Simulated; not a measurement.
# TaBe3: candidate structures, part 3 of 4

Which of 2 starting structures gives the lowest energy for TaBe3? Each is relaxed alike.

DFT PBE, scalar-relativistic, plane waves, PAW.

### 8 Rough relaxation on the coarse mesh (candidate B)

input.yaml reads:

```yaml
crystal:
  lattice:
    - [2.4634174498, 1.4222547277, 4.1456453945]
    - [-2.4634174498, 1.4222547277, 4.1456453945]
    - [0.0, -2.8445094555, 4.1456453945]
  atoms:
    - { symbol: Ta, position: [0.5, 0.5, 0.5] }
    - { symbol: Ta, position: [0.0, 0.0, 0.0] }
    - { symbol: Be, position: [0.1775, 0.3225, 0.75] }
    - { symbol: Be, position: [0.75, 0.1775, 0.3225] }
    - { symbol: Be, position: [0.3225, 0.75, 0.1775] }
    - { symbol: Be, position: [0.8225, 0.6775, 0.25] }
    - { symbol: Be, position: [0.25, 0.8225, 0.6775] }
    - { symbol: Be, position: [0.6775, 0.25, 0.8225] }
basis:
  ecutwfc: 420
kpoints:
  mp_grid: { grid: [6, 6, 6] }
hamiltonian:
  xc: pbe
scf:
  occupations: { method: gaussian, width: 0.1 }
  lower_state_search: "off"
output:
  forces: true
  stress: true
  eigenvalues: true
relax:
  adjacent_minimum: "off"
  f_tol: 0.04
  max_steps: 70
  cell: { stress_tol: 0.4 }
```

On the command line:

```
$ dft run input.yaml --threads 1 --pin off --max-ram 2560MiB --backend cpu --events-out ev --progress --plain --runs-dir out
```

The program printed:

```text
Warning: RAYON_NUM_THREADS=1 ignored (pool sized by the plan → 1); use --threads N
Engine: dft, aarch64-unknown-linux-gnu
Pseudopotentials: kind: paw
Pseudopotential: Ta, paw, valence charge 13, recommended cutoff 420 eV (normal), Ta.paw
Pseudopotential: Be, paw, valence charge 2, recommended cutoff 420 eV (normal), Be.paw
Functional definition: PBE
  parameter kappa = 0.804
  parameter beta = 0.06672455060314922
  exchange = pbe_x(kappa = kappa, mu = beta*pi^2/3)
  correlation = pbe_c(beta = beta)
Crystal: 8 atoms, lattice volume = 87.148 Å³
Basis set: ecut = 420 eV, 1699 PW (Γ), exchange–correlation on 72×72×72 points (8 copies of the dense FFT grid, shifted against one another)
Bands: 27, of which v1, the nominal top of the filled ones, is band 19 counted from 1 (18 counted from 0)
Symmetry: 12 space group operations
Space group: R-3c (ITA 167), of the structure as read, at distance tolerance 4.4e-5 Å
k-points: 32 of 216
Non-local potential: Ta, projectors of the file, l = 0: 3, l = 1: 2, l = 2: 2, l = 3: 1
Non-local potential: Be, projectors of the file, l = 0: 2, l = 1: 2, l = 2: 1
PAW form: soft (Blöchl's): semilocal exchange-correlation on the pseudo side does not see the compensation charge
PAW one-centre angular grid: Ta, 590 points (default); XC on 64 Gauss nodes
PAW one-centre angular grid: Be, 110 points (default); XC on 64 Gauss nodes
Initial density: superposition of atomic densities (neutral atoms: chi_scale 0, normalization atom), corrected by the library's trained network
Initial wavefunctions: pseudopotential atomic-orbital guess
Functional: x = pbe(κ = 0.804, μ = 0.2195149727645171), c = pbe(β = 0.06672455060314922)
SCF iter   1: F=—  HF=-20383.490844 eV  |F-HF|=—  |Δ(HF+E_count)|=         —  Δρ=2.69e-2  dr2=3.59e-1  ethr=1.77e-3  ⟨swp⟩=8.5  Hψ=5000  notcnv=0  defer=1
preconditioner: auto → Kerker (q_TF=auto, 2.376 Å⁻¹)  [metal: Δε(μ)=0.012 eV  Ē_g=5.807 eV  σ=0.100 eV  W_gap=0.07  n_scr=14 (ndim 8)  ℏωp=18.7 eV  f_vac=0.000  D(μ)=5.45/eV (n_scr^D=58)]
SCF iter   2: F=—  HF=-20383.423970 eV  |F-HF|=—  |Δ(HF+E_count)|=   6.69e-2  Δρ=1.46e-2  dr2=9.50e-2  ethr=9.44e-4  ⟨swp⟩=2.0  Hψ=1282  notcnv=0  defer=66
SCF iter   3: F=—  HF=-20383.404861 eV  |F-HF|=—  |Δ(HF+E_count)|=   1.91e-2  Δρ=1.28e-3  dr2=9.96e-4  ethr=2.50e-4  ⟨swp⟩=2.1  Hψ=1490  notcnv=0  defer=66
SCF iter   4: F=—  HF=-20383.405553 eV  |F-HF|=—  |Δ(HF+E_count)|=   6.92e-4  Δρ=3.49e-4  dr2=1.18e-4  ethr=2.62e-6  ⟨swp⟩=2.0  Hψ=1110  notcnv=0  defer=66
SCF iter   5: F=—  HF=-20383.405697 eV  |F-HF|=—  |Δ(HF+E_count)|=   1.44e-4  Δρ=9.06e-5  dr2=1.26e-5  ethr=3.10e-7  ⟨swp⟩=2.0  Hψ=1063  notcnv=0  defer=66
SCF iter   6: F=—  HF=-20383.405739 eV  |F-HF|=—  |Δ(HF+E_count)|=   4.24e-5  Δρ=2.26e-5  dr2=8.59e-7  ethr=3.31e-8  ⟨swp⟩=2.0  Hψ=1072  notcnv=0  defer=66
SCF iter   7: F=-20383.405739 eV  HF=-20383.405739 eV  |F-HF|=8.32e-9  |Δ(HF+E_count)|=   1.21e-7  Δρ=4.15e-6  dr2=9.28e-9  ethr=2.63e-10  ⟨swp⟩=10.8  Hψ=4049  notcnv=0
SCF 1 converged in 7 iterations: F = -20383.405739 eV  dr2 = 9.28e-9
relax step   1: F+E_penalty+E_count = -20383.40573942 eV  Δ(F+E_penalty+E_count) = +0.000e0 eV  max|allowed force component| = 4.549e0 eV/Å  Δτ_max = 0.0000 Å  P = +105.041 GPa  Ω = 87.148 Å³  (7 SCF iters, dr2 threshold 1.00e-7 eV, accepted)
Crystal: 8 atoms, lattice volume = 100.484 Å³
Basis set: ecut = 420 eV, 1959 PW (Γ), exchange–correlation on 72×72×72 points (8 copies of the dense FFT grid, shifted against one another)
Initial density: handed on by an earlier stage of this run
Initial wavefunctions: those handed on with the density
SCF iter   1: F=—  HF=-20393.130171 eV  |F-HF|=—  |Δ(HF+E_count)|=         —  Δρ=3.13e-2  dr2=1.89e0  ethr=3.10e-3  ⟨swp⟩=6.9  Hψ=4165  notcnv=0  defer=1
preconditioner: auto → Kerker (q_TF=auto, 2.320 Å⁻¹)  [metal: Δε(μ)=0.044 eV  Ē_g=5.141 eV  σ=0.100 eV  W_gap=0.24  n_scr=14 (ndim 8)  ℏωp=17.4 eV  f_vac=0.006  D(μ)=5.79/eV (n_scr^D=58)]
SCF iter   2: F=—  HF=-20392.798593 eV  |F-HF|=—  |Δ(HF+E_count)|=   3.32e-1  Δρ=1.77e-2  dr2=6.58e-1  ethr=3.10e-3  ⟨swp⟩=1.1  Hψ=1122  notcnv=0  defer=5
SCF iter   3: F=—  HF=-20392.607753 eV  |F-HF|=—  |Δ(HF+E_count)|=   1.91e-1  Δρ=2.91e-3  dr2=2.14e-2  ethr=1.73e-3  ⟨swp⟩=2.0  Hψ=1291  notcnv=0  defer=75
SCF iter   4: F=—  HF=-20392.610421 eV  |F-HF|=—  |Δ(HF+E_count)|=   2.67e-3  Δρ=1.38e-3  dr2=2.44e-3  ethr=5.63e-5  ⟨swp⟩=2.2  Hψ=1346  notcnv=0  defer=75
SCF iter   5: F=—  HF=-20392.611889 eV  |F-HF|=—  |Δ(HF+E_count)|=   1.47e-3  Δρ=2.50e-4  dr2=6.82e-5  ethr=6.43e-6  ⟨swp⟩=2.0  Hψ=1136  notcnv=0  defer=75
SCF iter   6: F=—  HF=-20392.612017 eV  |F-HF|=—  |Δ(HF+E_count)|=   1.28e-4  Δρ=7.26e-5  dr2=5.91e-6  ethr=1.79e-7  ⟨swp⟩=2.1  Hψ=1162  notcnv=0  defer=75
SCF iter   7: F=-20392.612024 eV  HF=-20392.612024 eV  |F-HF|=6.26e-8  |Δ(HF+E_count)|=   7.54e-6  Δρ=8.65e-6  dr2=5.91e-8  ethr=2.11e-9  ⟨swp⟩=10.8  Hψ=4159  notcnv=0
SCF 2 converged in 7 iterations: F = -20392.612024 eV  dr2 = 5.91e-8
relax step   2: F+E_penalty+E_count = -20392.61202438 eV  Δ(F+E_penalty+E_count) = -9.206e0 eV  max|allowed force component| = 4.005e0 eV/Å  Δτ_max = 0.0923 Å  P = +61.413 GPa  Ω = 100.484 Å³  energy of the carried Pulay correction = -3.321e-3 eV  (7 SCF iters, dr2 threshold 8.00e-7 eV, accepted)
Crystal: 8 atoms, lattice volume = 113.796 Å³
Basis set: ecut = 420 eV, 2193 PW (Γ), exchange–correlation on 72×72×72 points (8 copies of the dense FFT grid, shifted against one another)
SCF iter   1: F=—  HF=-20401.428990 eV  |F-HF|=—  |Δ(HF+E_count)|=         —  Δρ=3.47e-2  dr2=2.53e0  ethr=3.10e-3  ⟨swp⟩=6.2  Hψ=4038  notcnv=0
preconditioner: auto → Kerker (q_TF=auto, 2.272 Å⁻¹)  [metal: Δε(μ)=0.005 eV  Ē_g=4.767 eV  σ=0.100 eV  W_gap=0.03  n_scr=14 (ndim 8)  ℏωp=16.3 eV  f_vac=0.000  D(μ)=4.56/eV (n_scr^D=32)]
SCF iter   2: F=—  HF=-20400.992977 eV  |F-HF|=—  |Δ(HF+E_count)|=   4.36e-1  Δρ=1.93e-2  dr2=8.06e-1  ethr=3.10e-3  ⟨swp⟩=2.5  Hψ=1412  notcnv=0  defer=30
SCF iter   3: F=—  HF=-20400.777569 eV  |F-HF|=—  |Δ(HF+E_count)|=   2.15e-1  Δρ=2.00e-3  dr2=1.02e-2  ethr=2.12e-3  ⟨swp⟩=2.3  Hψ=1343  notcnv=0  defer=56
SCF iter   4: F=—  HF=-20400.776988 eV  |F-HF|=—  |Δ(HF+E_count)|=   5.81e-4  Δρ=8.20e-4  dr2=1.09e-3  ethr=2.69e-5  ⟨swp⟩=2.2  Hψ=1400  notcnv=0  defer=54
SCF iter   5: F=—  HF=-20400.777235 eV  |F-HF|=—  |Δ(HF+E_count)|=   2.47e-4  Δρ=1.89e-4  dr2=5.57e-5  ethr=2.87e-6  ⟨swp⟩=2.1  Hψ=1127  notcnv=0  defer=54
SCF iter   6: F=—  HF=-20400.777333 eV  |F-HF|=—  |Δ(HF+E_count)|=   9.82e-5  Δρ=4.80e-5  dr2=2.91e-6  ethr=1.46e-7  ⟨swp⟩=2.0  Hψ=1166  notcnv=0  defer=54
SCF iter   7: F=-20400.777336 eV  HF=-20400.777336 eV  |F-HF|=6.72e-8  |Δ(HF+E_count)|=   3.04e-6  Δρ=9.01e-6  dr2=8.78e-8  ethr=2.11e-9  ⟨swp⟩=9.6  Hψ=3976  notcnv=0
SCF 3 converged in 7 iterations: F = -20400.777336 eV  dr2 = 8.78e-8
relax step   3: F+E_penalty+E_count = -20400.77733641 eV  Δ(F+E_penalty+E_count) = -8.165e0 eV  max|allowed force component| = 3.527e0 eV/Å  Δτ_max = 0.1803 Å  P = +29.475 GPa  Ω = 113.796 Å³  energy of the carried Pulay correction = -6.199e-3 eV  (7 SCF iters, dr2 threshold 8.00e-7 eV, accepted)
[... from here on, the SCF cycles and remarks between the steps are left out ...]
relax step   4: F+E_penalty+E_count = -20406.12904130 eV  Δ(F+E_penalty+E_count) = -5.352e0 eV  max|allowed force component| = 2.747e0 eV/Å  Δτ_max = 0.1954 Å  P = +9.735 GPa  Ω = 122.042 Å³  energy of the carried Pulay correction = -7.803e-3 eV  (6 SCF iters, dr2 threshold 8.00e-7 eV, accepted)
relax step   5: F+E_penalty+E_count = -20409.70433696 eV  Δ(F+E_penalty+E_count) = -3.575e0 eV  max|allowed force component| = 2.007e0 eV/Å  Δτ_max = 0.1951 Å  P = -3.873 GPa  Ω = 124.525 Å³  energy of the carried Pulay correction = -8.261e-3 eV  (6 SCF iters, dr2 threshold 8.00e-7 eV, accepted)
relax step   6: F+E_penalty+E_count = -20412.72845042 eV  Δ(F+E_penalty+E_count) = -3.024e0 eV  max|allowed force component| = 1.333e0 eV/Å  Δτ_max = 0.1951 Å  P = -12.611 GPa  Ω = 120.395 Å³  energy of the carried Pulay correction = -7.492e-3 eV  (6 SCF iters, dr2 threshold 8.00e-7 eV, accepted)
relax step   7: F+E_penalty+E_count = -20414.52422581 eV  Δ(F+E_penalty+E_count) = -1.796e0 eV  max|allowed force component| = 8.082e-1 eV/Å  Δτ_max = 0.1033 Å  P = -14.530 GPa  Ω = 113.886 Å³  energy of the carried Pulay correction = -6.218e-3 eV  (6 SCF iters, dr2 threshold 8.00e-7 eV, accepted)
relax step   8: F+E_penalty+E_count = -20415.82349757 eV  Δ(F+E_penalty+E_count) = -1.299e0 eV  max|allowed force component| = 5.037e-1 eV/Å  Δτ_max = 0.0471 Å  P = -13.720 GPa  Ω = 107.464 Å³  energy of the carried Pulay correction = -4.878e-3 eV  (6 SCF iters, dr2 threshold 8.00e-7 eV, accepted)
relax step   9: F+E_penalty+E_count = -20416.98178440 eV  Δ(F+E_penalty+E_count) = -1.158e0 eV  max|allowed force component| = 4.168e-1 eV/Å  Δτ_max = 0.0242 Å  P = -11.491 GPa  Ω = 101.340 Å³  energy of the carried Pulay correction = -3.518e-3 eV  (6 SCF iters, dr2 threshold 8.00e-7 eV, accepted)
relax step  10: F+E_penalty+E_count = -20418.02488793 eV  Δ(F+E_penalty+E_count) = -1.043e0 eV  max|allowed force component| = 4.550e-1 eV/Å  Δτ_max = 0.0157 Å  P = -9.316 GPa  Ω = 96.839 Å³  energy of the carried Pulay correction = -2.460e-3 eV  (6 SCF iters, dr2 threshold 8.00e-7 eV, accepted)
relax step  11: F+E_penalty+E_count = -20418.76855143 eV  Δ(F+E_penalty+E_count) = -7.437e-1 eV  max|allowed force component| = 1.858e-1 eV/Å  Δτ_max = 0.0263 Å  P = -5.445 GPa  Ω = 92.558 Å³  energy of the carried Pulay correction = -1.406e-3 eV  (6 SCF iters, dr2 threshold 8.00e-7 eV, accepted)
relax step  12: F+E_penalty+E_count = -20418.91263215 eV  Δ(F+E_penalty+E_count) = -1.441e-1 eV  max|allowed force component| = 4.555e-2 eV/Å  Δτ_max = 0.0087 Å  P = +0.534 GPa  Ω = 88.472 Å³  energy of the carried Pulay correction = -3.520e-4 eV  (6 SCF iters, dr2 threshold 8.00e-7 eV, accepted)
relax step  13: F+E_penalty+E_count = -20418.91503026 eV  Δ(F+E_penalty+E_count) = -2.398e-3 eV  max|allowed force component| = 1.351e-2 eV/Å  Δτ_max = 0.0017 Å  P = +0.050 GPa  Ω = 88.806 Å³  energy of the carried Pulay correction = -4.400e-4 eV  (6 SCF iters, dr2 threshold 8.00e-7 eV, accepted)
Basis set: ecut = 420 eV, 1775 PW (Γ), exchange–correlation on 64×64×64 points (8 copies of the dense FFT grid, shifted against one another)
Initial wavefunctions: pseudopotential atomic-orbital guess (no wavefunctions were taken with the density)
iter 1 solved again at ethr=1.02e-6 eV; its pass at ethr=3.10e-3 eV (dr2=3.89e-4 eV) is discarded
SCF iter   1: F=—  HF=-20418.931078 eV  |F-HF|=—  |Δ(HF+E_count)|=         —  Δρ=6.22e-4  dr2=2.45e-5  ethr=1.02e-6  ⟨swp⟩=2.7  Hψ=6297  notcnv=0
preconditioner: auto → Kerker (q_TF=auto, 2.368 Å⁻¹)  [metal: Δε(μ)=0.037 eV  Ē_g=5.921 eV  σ=0.100 eV  W_gap=0.21  n_scr=20 (ndim 8)  ℏωp=18.5 eV  f_vac=0.000  D(μ)=4.88/eV (n_scr^D=50)]
SCF iter   2: F=—  HF=-20418.931386 eV  |F-HF|=—  |Δ(HF+E_count)|=   3.07e-4  Δρ=3.22e-4  dr2=6.53e-6  ethr=6.45e-8  ⟨swp⟩=2.0  Hψ=1137  notcnv=0
SCF iter   3: F=—  HF=-20418.931476 eV  |F-HF|=—  |Δ(HF+E_count)|=   9.03e-5  Δρ=7.69e-6  dr2=1.87e-8  ethr=1.72e-8  ⟨swp⟩=2.6  Hψ=1506  notcnv=0
SCF iter   4: F=—  HF=-20418.931478 eV  |F-HF|=—  |Δ(HF+E_count)|=   1.80e-6  Δρ=9.37e-7  dr2=5.99e-10  ethr=4.92e-11  ⟨swp⟩=2.8  Hψ=1381  notcnv=0
iter 5 did not close the SCF: its close was put off for the readings that it lacked (scf_convergence_deferred on its scf_iter line)
SCF iter   5: F=-20418.931478 eV  HF=-20418.931478 eV  |F-HF|=1.09e-11  |Δ(HF+E_count)|=  2.55e-11  Δρ=1.70e-7  dr2=2.83e-11  ethr=1.58e-12  ⟨swp⟩=1.9  Hψ=1136  notcnv=0
SCF iter   6: F=-20418.931478 eV  HF=-20418.931478 eV  |F-HF|=1.09e-11  |Δ(HF+E_count)|=  3.64e-12  Δρ=2.26e-8  dr2=4.41e-13  ethr=1.00e-12  ⟨swp⟩=1.4  Hψ=1906  notcnv=0
SCF 14 converged in 6 iterations: F = -20418.931478 eV  dr2 = 4.41e-13
relax step  14: F+E_penalty+E_count = -20418.93147772 eV  Δ(F+E_penalty+E_count) = -1.645e-2 eV  max|allowed force component| = 1.738e-2 eV/Å  Δτ_max = 0.0000 Å  P = +0.171 GPa  Ω = 88.806 Å³  stress off target by 2.50e-1 GPa  SCF on the basis re-selected at this cell (its energy is not comparable with the rows above)  (6 SCF iters)
basis re-selected at this cell: Δ(F+E_penalty+E_count) = -1.645e-2 eV, ΔP = +0.121 GPa vs the last step (what re-selecting the basis moved, of the pressure what is left beyond the Pulay correction that the steps carried, after the strain that the cell walked since its last selection, with what the two solves' SCF thresholds leave and, on support functions, any second-order correction that the steps lacked; it is no measure of the basis error at this ecutwfc). The dense FFT grid was sized anew with the basis: this SCF ran on 32×32×32 points, the steps before it on 36×36×36, so part of this shift can come from that change (see relax.cell in the input reference). This SCF's stress stands 2.50e-1 GPa from its target on what of the cell is left free (relax.cell.stress_tol is 4.00e-1 GPa) and its largest allowed force component is 1.74e-2 eV/Å (relax.f_tol is 4.00e-2 eV/Å): within both
SCF converged after 6 iterations
Free energy (F): -20418.931478 eV
Harris-Foulkes:  -20418.931478 eV  (|F-HF|=1.09e-11)
Internal energy: -20418.907059 eV  (E = F + TS)
E sigma→0 (E₀):  -20418.919269 eV
Entropy (-TS):   -0.024418 eV (-3.052 meV/atom)
Fermi energy:    11.279695 eV
--- Per-component energies (eV) ---
  E_band       = -315.702108
  E_kinetic    = 852.085453
  E_local      = -1702.796596  (includes V_loc(G=0)·N_el)
  E_nonlocal   = 58.945710
  E_hartree    = 620.586834
  E_xc         = -553.157222
  E_vxc        = -529.674161  (∫ρ·V_xc dr)
  E_paw        = -17151.350147  (= ΣΔE_a)
  E_vpaw       = -235.436479  (= ΣTr[D̂ρ^β])
  E_aug_tail   = 0.000294  (compensation charges beyond the density's cutoff)
  E_ewald      = -2543.221385
  E_smearing   = -0.024418  (= −TS)
  E_closure    = -0.000000  (closes the sum)
  Σ components = -20418.931478   (vs F -20418.931478, Δ=0.00e0)
--- Forces (eV/Å), atoms counted from 1 ---
  atom   1  Ta     0.00000000    -0.00000000     0.00000000
  atom   2  Ta    -0.00000000     0.00000000     0.00000000
  atom   3  Be    -0.01737975    -0.00000000     0.00000000
  atom   4  Be     0.00868987    -0.01505130    -0.00000000
  atom   5  Be     0.00868987     0.01505130     0.00000000
  atom   6  Be     0.01737975    -0.00000000    -0.00000000
  atom   7  Be    -0.00868987     0.01505130     0.00000000
  atom   8  Be    -0.00868987    -0.01505130    -0.00000000
  max |Σ_I F_I| component: 9.25e-18 eV/Å
--- Stress (GPa, compression-positive) ---
        0.250437       0.000000       0.000000
        0.000000       0.250437       0.000000
        0.000000       0.000000       0.010718
  P = ⅓ Tr σ = 0.1705 GPa (1.705 kbar)
--- Band table (eV; the first three rows and the last of 32) ---
  k-point 0: bands = ["-56.0540", "-56.0490", "-22.6725", "-22.6725", "-22.5938", "-22.5938", "-22.5561", "-22.5292", "2.1221", "6.5508", "6.5508", "7.6943", "8.4638", "8.9183", "8.9183", "9.5719", "9.8077", "9.8077", "11.5308", "11.5308", "12.9958", "14.0837", "14.1183", "14.1183", "14.6150", "14.6150", "17.5401"]
  k-point 1: bands = ["-56.0536", "-56.0493", "-22.6680", "-22.6672", "-22.5998", "-22.5991", "-22.5549", "-22.5316", "2.3403", "6.1641", "6.6960", "7.7517", "8.4988", "8.8612", "8.9818", "9.2232", "9.7086", "10.0126", "11.2145", "11.5229", "13.5106", "13.6103", "14.0010", "14.4338", "14.8439", "15.0299", "17.0919"]
  k-point 2: bands = ["-56.0527", "-56.0502", "-22.6550", "-22.6528", "-22.6156", "-22.6134", "-22.5511", "-22.5377", "2.9737", "5.1265", "7.1022", "8.0510", "8.2217", "8.5727", "8.9004", "9.4628", "9.9272", "10.0130", "10.8934", "11.4584", "12.7988", "13.0443", "14.3473", "14.5587", "15.2485", "15.7805", "17.0860"]
  k-point 31: bands = ["-56.0514", "-56.0514", "-22.6367", "-22.6367", "-22.6367", "-22.6367", "-22.5497", "-22.5497", "5.4971", "5.4971", "7.3461", "7.3461", "7.4574", "7.4574", "7.4574", "7.4574", "11.3165", "11.3165", "11.3165", "11.3165", "13.3915", "13.3915", "14.1258", "14.1258", "14.1258", "14.1258", "17.7264"]
--- Relaxed structure (13 steps of the walk, 13 accepted, 1 SCFs on fresh bases) ---
  F+E_penalty+E_count = -20418.93147772 eV   max|allowed force component| = 1.738e-2 eV/Å   (the final SCF, on the basis selected at the relaxed cell)
  cell:  # Å, volume = 88.8059 Å³
    - [2.8695874922487095, 1.6567571111004593, 3.1132372759190607]
    - [-2.8695874922487095, 1.6567571111004593, 3.1132372759190607]
    - [-7.511649557065901e-34, -3.3135142222384677, 3.113237275899079]
  atoms:
    - { symbol: Ta, position: [0.49999999999999994, 0.49999999999999994, 0.4999999999999999] }
    - { symbol: Ta, position: [1.8286513378329392e-18, 1.11895594970601e-18, -2.9476072875621813e-18] }
    - { symbol: Be, position: [-0.04274487911700664, 0.5427448791170066, 0.75] }
    - { symbol: Be, position: [0.7499999999999998, -0.04274487911700697, 0.5427448791170064] }
    - { symbol: Be, position: [0.5427448791170066, 0.75, -0.04274487911700642] }
    - { symbol: Be, position: [1.0427448791170066, 0.45725512088299336, 0.25000000000000006] }
    - { symbol: Be, position: [0.25, 1.0427448791170066, 0.45725512088299347] }
    - { symbol: Be, position: [0.457255120882993, 0.24999999999999972, 1.0427448791170062] }
```

Run time: 73 s. Hardware: 1 thread of Arm Neoverse V2, shared host; peak memory 0.38 GiB.

Step by step:

| step | energy from step 1 (eV/cell) | largest force component (eV/Å) | pressure (GPa) | volume (Å³) |
| --- | --- | --- | --- | --- |
| 1 | 0.0000 | 4.5487 | 105.04 | 87.15 |
| 2 | -9.2063 | 4.0053 | 61.41 | 100.48 |
| 3 | -17.3716 | 3.5269 | 29.48 | 113.80 |
| 4 | -22.7233 | 2.7469 | 9.73 | 122.04 |
| 5 | -26.2986 | 2.0068 | -3.87 | 124.53 |
| 6 | -29.3227 | 1.3331 | -12.61 | 120.40 |
| 7 | -31.1185 | 0.8082 | -14.53 | 113.89 |
| 8 | -32.4178 | 0.5037 | -13.72 | 107.46 |
| 9 | -33.5760 | 0.4168 | -11.49 | 101.34 |
| 10 | -34.6191 | 0.4550 | -9.32 | 96.84 |
| 11 | -35.3628 | 0.1858 | -5.44 | 92.56 |
| 12 | -35.5069 | 0.0455 | 0.53 | 88.47 |
| 13 | -35.5093 | 0.0135 | 0.05 | 88.81 |
| 14 | -35.5257 | 0.0174 | 0.17 | 88.81 |

Step 1 is the start. Step 14 repeats the geometry before it on a plane-wave basis chosen anew for that cell, so its energy need not be comparable with the rows above.

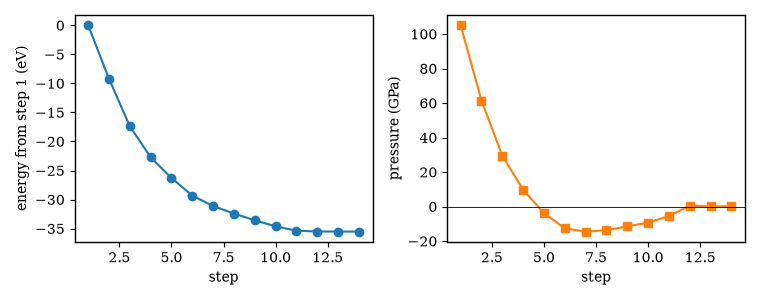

Energy and pressure along the relaxation.

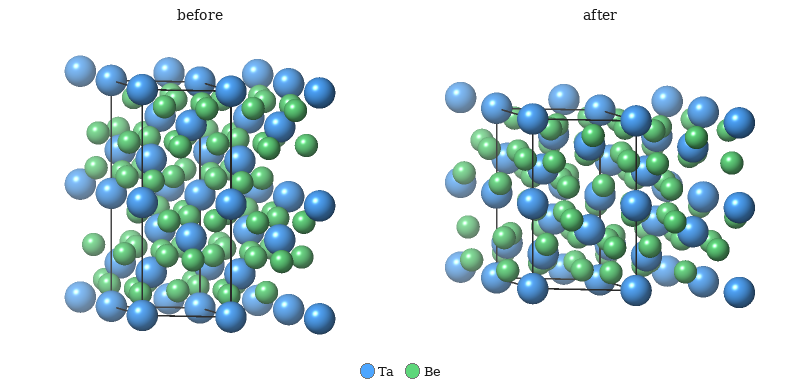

Before and after, at one scale.

Lengths and angles in the start's conventional setting:

|  | before | after | change |
| --- | --- | --- | --- |
| a (Å) | 4.927 | 5.739 | +16.5 % |
| b (Å) | 4.927 | 5.739 | +16.5 % |
| c (Å) | 12.437 | 9.340 | -24.9 % |
| volume (Å³/atom) | 10.89 | 11.10 | +1.9 % |
| shortest distance (Å) | 1.796 | 2.060 | +14.7 % |
| space group (0.01 Å) | R-3c | R-3c | same |

The run keeps the 12 symmetry operations of the start, so it could not have lowered the symmetry.

(Part 3 of 4 ends here.)
